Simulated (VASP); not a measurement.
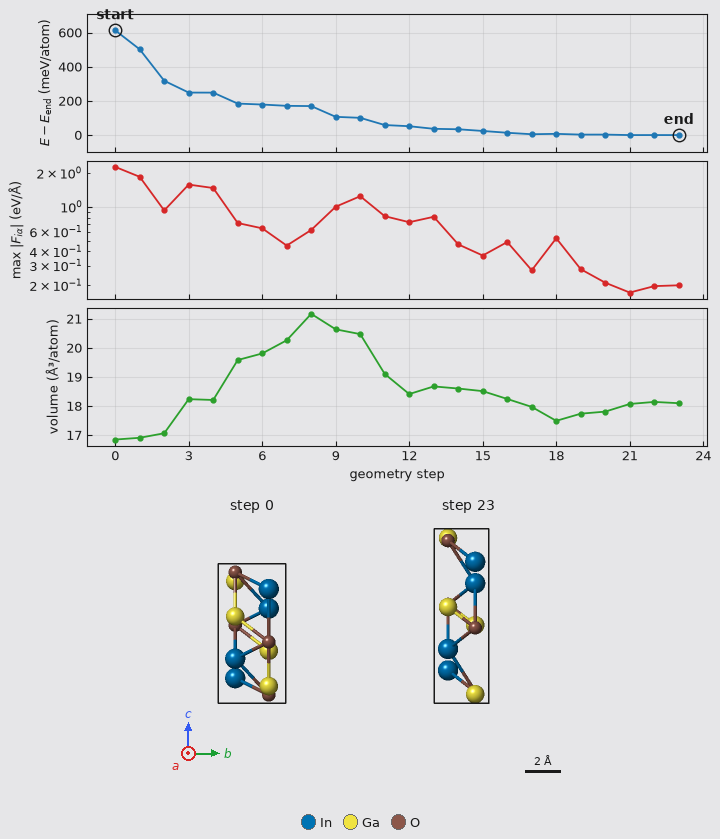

First and last geometry of a relaxation of solid InGaO (a generated structure, set up in Pnma), with the history of the run. A ball-and-stick model of the cell of the calculation, seen along the a axis.

The run lets cell and atoms move.

Method: Kohn-Sham DFT of a periodic cell, PBE, VASP PAW PBE potentials, recommended (VASP).

The input:
```
SYSTEM = InGaO
PREC     = Normal         ! precision mode
ENCUT    = 520            ! plane-wave cutoff, eV
EDIFF    = 1E-4           ! SCF threshold, eV
ISMEAR   = 0              ! smearing method
SIGMA    = 0.15           ! smearing width, eV
LREAL    = Auto         
LASPH    = .True.         ! aspherical terms in the spheres
NELM     = 60             ! most SCF steps
ALGO     = Fast           ! electronic algorithm
ISIF     = 3              ! what is computed and relaxed
LWAVE    = .False.        ! write WAVECAR
LCHARG   = .False.        ! write CHGCAR
GGA      = PE             ! functional
IBRION   = 2              ! ionic algorithm
NSW      = 24             ! ionic steps
EDIFFG   = -0.08          ! ionic threshold
KPAR     = 2
```

Launched with:
```bash
cat potpaw_PBE.64/In_d/POTCAR potpaw_PBE.64/Ga_d/POTCAR potpaw_PBE.64/O/POTCAR > POTCAR
mpirun -np 2 vasp_std > vasp.out
```

Q: Did the run converge, and what did it change?

A: The relaxation stopped without meeting its thresholds, so the last structure isn't shown to be converged. The largest moves relative to the cell, 0.84 Å, are those of Ga atoms. By element the largest moves are Ga 0.84 Å, In 0.14 Å, O 0.08 Å. The volume changes by +7.4 %, with a 6.400 → 6.788 Å (+6.1 %), b 3.900 → 3.158 Å (−19.0 %), c 8.100 → 10.130 Å (+25.1 %). Some distances before and after: Ga–O 2.689 → 4.085 Å, In–O 3.172 → 3.932 Å, Ga–O 2.524 → 2.002 Å, In–O 3.113 → 3.608 Å. The space group stays Pnma (No. 62). The energy falls by 613 meV per atom in 23 geometry steps. The largest force component goes from 2.3 to 0.2 eV/Å. The pressure goes from 0.25 to −0.45 GPa. It ran on 2 threads of Intel(R) Xeon(R) Platinum 8488C (Sapphire Rapids), with other jobs on the host.

| step | E − E(0), meV/atom | largest force component, eV/Å | pressure, GPa | volume, Å³/atom |
| --- | --- | --- | --- | --- |
| 0 | 0.00 | 2.2607 | 0.25 | 16.848 |
| 1 | -111.13 | 1.8438 | -0.82 | 16.909 |
| 2 | -295.27 | 0.9265 | 2.65 | 17.064 |
| 3 | -364.41 | 1.5731 | 3.57 | 18.237 |
| 4 | -364.68 | 1.4662 | 2.53 | 18.209 |
| 5 | -428.87 | 0.7160 | -3.83 | 19.582 |
| 6 | -434.41 | 0.6423 | -2.59 | 19.809 |
| 7 | -442.05 | 0.4510 | -3.69 | 20.262 |
| 8 | -443.50 | 0.6210 | -4.85 | 21.170 |
| 9 | -506.48 | 1.0000 | -2.99 | 20.638 |
| 10 | -512.27 | 1.2399 | -3.19 | 20.474 |
| 11 | -554.48 | 0.8239 | 0.78 | 19.104 |
| 12 | -561.37 | 0.7279 | 2.71 | 18.412 |
| 13 | -576.58 | 0.8136 | -1.64 | 18.675 |
| 14 | -579.22 | 0.4625 | -0.41 | 18.602 |
| 15 | -589.15 | 0.3681 | -1.14 | 18.513 |
| 16 | -599.76 | 0.4852 | -0.69 | 18.244 |
| 17 | -608.34 | 0.2721 | -0.50 | 17.971 |
| 18 | -606.04 | 0.5242 | 1.29 | 17.492 |
| 19 | -610.48 | 0.2782 | 2.60 | 17.738 |
| 20 | -610.44 | 0.2110 | 1.20 | 17.809 |
| 21 | -613.28 | 0.1724 | 0.33 | 18.072 |
| 22 | -613.15 | 0.1967 | -1.29 | 18.142 |
| 23 | -613.28 | 0.2000 | -0.45 | 18.098 |

Time and hardware: the PBE cell relaxation behind this (12 atoms in its input) lasted 18 min of wall time on 2 MPI ranks of Intel Xeon Platinum 8488C (Sapphire Rapids). The machine was shared with other jobs, which can slow a run.
